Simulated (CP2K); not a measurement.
# GFN1-xTB run of CH3Cl3Si (SMILES C[Si](Cl)(Cl)Cl)

What is the vertical ionisation energy of CH3Cl3Si at GFN1-xTB? 

The calculation is run with CP2K 2026.2.

4 further runs of the same task are left out: 3 that didn't finish, 1 set aside as unsound or not needed.

### Step 1. The structure to begin with

CH3Cl3Si has 8 atoms, charge 0, and is taken as a singlet. SMILES: `C[Si](Cl)(Cl)Cl`. The shape is that of a PBE0-D4/def2-TZVP optimisation.

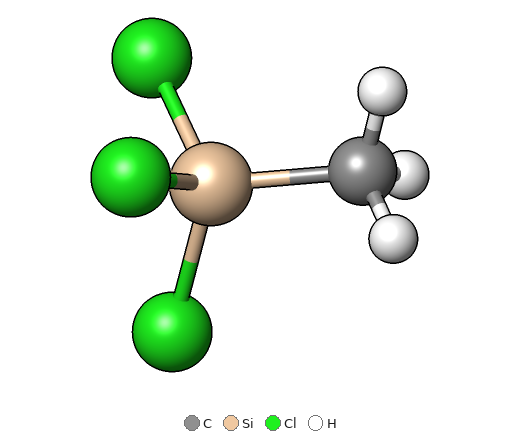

Viewed from a chosen angle; carbon grey, silicon light orange, chlorine green, hydrogen white.

### Step 2. The energy at GFN1-xTB

Input file molecule.inp:

```
&FORCE_EVAL
 METHOD QS
 &DFT
  &QS
   METHOD XTB
   EPS_DEFAULT 1.0E-10
   &XTB
    GFN_TYPE 1
    CHECK_ATOMIC_CHARGES F
   &END
  &END
  &POISSON
   PERIODIC NONE
   POISSON_SOLVER ANALYTIC
  &END
  &SCF
   SCF_GUESS ATOMIC
   EPS_SCF 1.0E-07
   MAX_SCF 150
   &DIAGONALIZATION
    ALGORITHM STANDARD
   &END
   &MIXING
    METHOD BROYDEN_MIXING
    ALPHA 0.4
    NBUFFER 8
   &END
  &END
  &PRINT
   &MOMENTS
    PERIODIC F
    REFERENCE COM
    MAX_MOMENT 1
   &END
   &MO ON
    ENERGIES T
    OCCUPATION_NUMBERS T
    NDIGITS 6
    &EACH
     QS_SCF 0
    &END
    ADD_LAST NUMERIC
   &END
   &HIRSHFELD OFF
   &END
  &END
 &END
 &SUBSYS
  &CELL
   ABC 20 19.6 20.1
   PERIODIC NONE
  &END
  &COORD
   UNIT bohr
   C     -1.3774214    -0.5283674     1.2965411
   Si     1.0750652     0.3739768    -0.9990982
   Cl     4.4605095    -1.2094247    -0.0634948
   Cl     0.1245330    -0.8116374    -4.5395001
   Cl     1.5140486     4.2008612    -1.0843249
   H     -1.5958737    -2.5798541     1.3243201
   H     -0.8471642     0.1154623     3.1838106
   H     -3.1796532     0.3310800     0.7762995
  &END
  &TOPOLOGY
   &CENTER_COORDINATES
   &END
  &END
 &END
&END

&GLOBAL
 PROJECT molecule
 RUN_TYPE ENERGY
 PRINT_LEVEL MEDIUM
&END
```

The run is started by

```sh
$ OMP_NUM_THREADS=1 cp2k.psmp molecule.inp > molecule.out
```

The program printed:

```text
CP2K| version string:                                       CP2K version 2026.2
[...]
 GLOBAL| Method name                                                        CP2K
[...]
 GLOBAL| Run type                                                         ENERGY
[...]
                             - Atoms:                                          8
[...]
                             - Spherical basis functions:                     46
[...]
 Number of electrons:                                                         32
[...]
     1 NoMix/Diag. 0.40E+00    0.0     0.14521551       -18.5475951146 -1.85E+01
[...]
    31 Broy./Diag. 0.40E+00    0.0     0.00000009       -18.5517072915 -4.11E-09
  *** SCF run converged in    31 steps ***
[...]
 TB_DIPOLE| Moment [Debye]         -0.93774434      -0.34575197       0.87755912
 TB_DIPOLE| Derivative [a.u.]       0.00000000       0.00000000       0.00000000
[...]
 ENERGY| Total FORCE_EVAL ( QS ) energy [hartree]            -18.551707291546439
[...]
```

It took 0.38 s on 1 thread of Arm Neoverse V1, shared host.

### Step 3. The doublet cation, same level

Input file gas.inp:

```
&GLOBAL
  PROJECT gas
  RUN_TYPE ENERGY
  PRINT_LEVEL MEDIUM
&END GLOBAL

&FORCE_EVAL
  METHOD QS
  &DFT
    CHARGE 1
    MULTIPLICITY 2
    LSD T
    &QS
      METHOD XTB
      EPS_DEFAULT 1.0E-10
      &XTB
        GFN_TYPE 1
        CHECK_ATOMIC_CHARGES F
      &END XTB
    &END QS
    &POISSON
      PERIODIC NONE
      POISSON_SOLVER ANALYTIC
    &END POISSON
    &SCF
      SCF_GUESS ATOMIC
      EPS_SCF 1.0E-07
      MAX_SCF 40
      &OT ON
        MINIMIZER CG
        PRECONDITIONER FULL_SINGLE_INVERSE
      &END OT
      &OUTER_SCF
        EPS_SCF 1.0E-07
        MAX_SCF 10
      &END OUTER_SCF
    &END SCF
    &PRINT
      &MOMENTS
        PERIODIC F
        REFERENCE COM
        MAX_MOMENT 1
      &END MOMENTS
      &MO_CUBES
        NLUMO 3
        NHOMO -1
        WRITE_CUBE F
      &END MO_CUBES
      &HIRSHFELD OFF
      &END HIRSHFELD
    &END PRINT
  &END DFT
  &SUBSYS
    &CELL
      ABC [angstrom] 20 19.6 20.1
      PERIODIC NONE
    &END CELL
    &COORD
      UNIT bohr
      C     -1.3774214    -0.5283674     1.2965411
      Si     1.0750652     0.3739768    -0.9990982
      Cl     4.4605095    -1.2094247    -0.0634948
      Cl     0.1245330    -0.8116374    -4.5395001
      Cl     1.5140486     4.2008612    -1.0843249
      H     -1.5958737    -2.5798541     1.3243201
      H     -0.8471642     0.1154623     3.1838106
      H     -3.1796532     0.3310800     0.7762995
    &END COORD
    &TOPOLOGY
      &CENTER_COORDINATES
      &END CENTER_COORDINATES
    &END TOPOLOGY
  &END SUBSYS
&END FORCE_EVAL
```

The run is started by

```sh
$ OMP_NUM_THREADS=1 cp2k.psmp gas.inp > gas.out
```

The program printed:

```text
CP2K| version string:                                       CP2K version 2026.2
[...]
 GLOBAL| Method name                                                        CP2K
[...]
 GLOBAL| Run type                                                         ENERGY
[...]
                             - Atoms:                                          8
[...]
                             - Spherical basis functions:                     46
[...]
 Number of electrons:                                                         16
[...]
     1 OT CG       0.80E-01    0.0     0.02027868       -17.9717334846 -1.80E+01
[...]
    19 OT CG       0.24E+00    0.0     0.00000007       -18.0093660230 -2.50E-12
  *** SCF run converged in    19 steps ***
[...]
 TB_DIPOLE| Moment [Debye]         -1.95771271      -0.72045210       1.83245259
 TB_DIPOLE| Derivative [a.u.]       0.00000000       0.00000000       0.00000000
[...]
 ENERGY| Total FORCE_EVAL ( QS ) energy [hartree]            -18.009366022978483
[...]
```

Run time: 1.4 s. Hardware: 1 thread of Arm Neoverse V1, shared host; peak memory 0.15 GiB.

### Step 4. Results

Level: GFN1-xTB.

| quantity | value |
| --- | --- |
| singlet CH3Cl3Si: total energy | -18.55171 Eh |
| singlet CH3Cl3Si: dipole moment (from atomic charges alone) | 1.33 D |
| singlet CH3Cl3Si: HOMO energy | -12.17 eV |
| singlet CH3Cl3Si: dispersion energy | -10.93 kJ/mol |
| doublet cation: total energy | -18.00937 Eh |
| doublet cation: HOMO energy (highest over α and β) | -17.24 eV |
| doublet cation: dispersion energy | -10.93 kJ/mol |
| vertical ionisation energy (to the doublet cation) | 14.758 eV |

In words: Removing an electron at fixed nuclei costs 14.76 eV (1424 kJ/mol). No empirical shift is applied, and without it xTB methods put this difference several eV too high. The dipole (singlet CH3Cl3Si) comes from point charges on the atoms alone, without atomic dipoles, so it is partial.
